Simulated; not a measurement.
# PrAl3Mo2: a trial structure relaxed

The task: take a trial cell of PrAl3Mo2 to zero force and stress.

Computed with an electronic-structure code (DFT PBE, scalar-relativistic, plane waves, PAW; 4f electrons in the core of a trivalent norm-conserving potential, unless a step's input says otherwise).

2 further runs of the same task are left out: 2 that didn't finish.

### 1 The starting structure

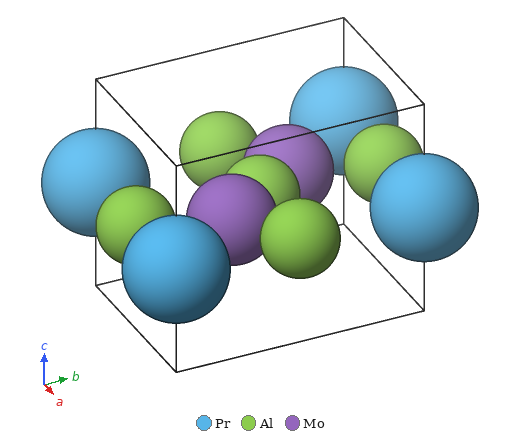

Start, viewed slightly off an axis; praseodymium blue, aluminium green, molybdenum purple. Atoms on the faces are drawn again on the opposite ones.

As a file:

```
Pr Al Mo
1.0
     6.00344    0.00000    0.00000
    -3.00172    5.19913    0.00000
     0.00000    0.00000    3.74706
Pr Al Mo
1 3 2
Direct
  0.00000 0.00000 0.50000
  0.50000 0.00000 0.50000
  0.00000 0.50000 0.50000
  0.50000 0.50000 0.50000
  0.33333 0.66667 0.50000
  0.66667 0.33333 0.50000
```

Recipe of the guess: random cell by space group and Wyckoff sites (P6/mmm, No. 191). Its size is a rough estimate.

### 2 A first look at the guess

The input, input.yaml:

```yaml
crystal:
  lattice:
    - [6.00343771, 0.0, 0.0]
    - [-3.00171886, 5.19912957, 0.0]
    - [0.0, 0.0, 3.74706086]
  atoms:
    - { symbol: Pr, position: [0.0, 0.0, 0.5] }
    - { symbol: Al, position: [0.5, 0.0, 0.5] }
    - { symbol: Al, position: [0.0, 0.5, 0.5] }
    - { symbol: Al, position: [0.5, 0.5, 0.5] }
    - { symbol: Mo, position: [0.33333333, 0.66666667, 0.5] }
    - { symbol: Mo, position: [0.66666667, 0.33333333, 0.5] }
basis:
  ecutwfc: 660
kpoints:
  mp_grid: { grid: [3, 3, 4] }
hamiltonian:
  xc: pbe
  pseudopotentials:
    kind: paw
    paw: { Pr: "pseudopotentials/pbe/nc/lanthanide_3plus/Pr.nc.paw" }
scf:
  occupations: { method: gaussian, width: 0.1 }
  lower_state_search: "off"
output:
  forces: true
  stress: true
  eigenvalues: true
```

Started as:

```sh
$ dft run input.yaml --threads 1 --pin off --max-ram 2560MiB --backend cpu --events-out ev --progress --plain --runs-dir out
```

What it wrote, shortened:

```text
[...]
SCF converged after 10 iterations
Free energy (F): -12487.081923 eV
[...]
E sigma→0 (E₀):  -12487.067066 eV
Entropy (-TS):   -0.029714 eV (-4.952 meV/atom)
Fermi energy:    10.541006 eV
[...]
--- Forces (eV/Å), atoms counted from 1 ---
  atom   1  Pr    -0.00000000     0.00000000     0.00000000
  atom   2  Al     0.00000000     0.00000000     0.00000000
  atom   3  Al     0.00000000    -0.00000000     0.00000000
  atom   4  Al    -0.00000000     0.00000000     0.00000000
  atom   5  Mo     0.00000000    -0.00000000     0.00000000
  atom   6  Mo    -0.00000000     0.00000000     0.00000000
[...]
--- Stress (GPa, compression-positive) ---
      150.415111      -0.000000       0.000000
       -0.000000     150.415111       0.000000
        0.000000       0.000000      -5.159096
  P = ⅓ Tr σ = 98.5570 GPa (985.570 kbar)
--- Band table (eV; the first three rows and the last of 9) ---
[...]
```

It took 7.2 s on 1 thread of Arm Neoverse N1, shared host; peak memory 0.4 GiB.

Read-out: pressure 98.6 GPa, largest force 0.00 eV/Å, gap on this mesh none (metal). A guess like this is first relaxed loosely on the coarse mesh.

(Continued in part 2 of 4.)
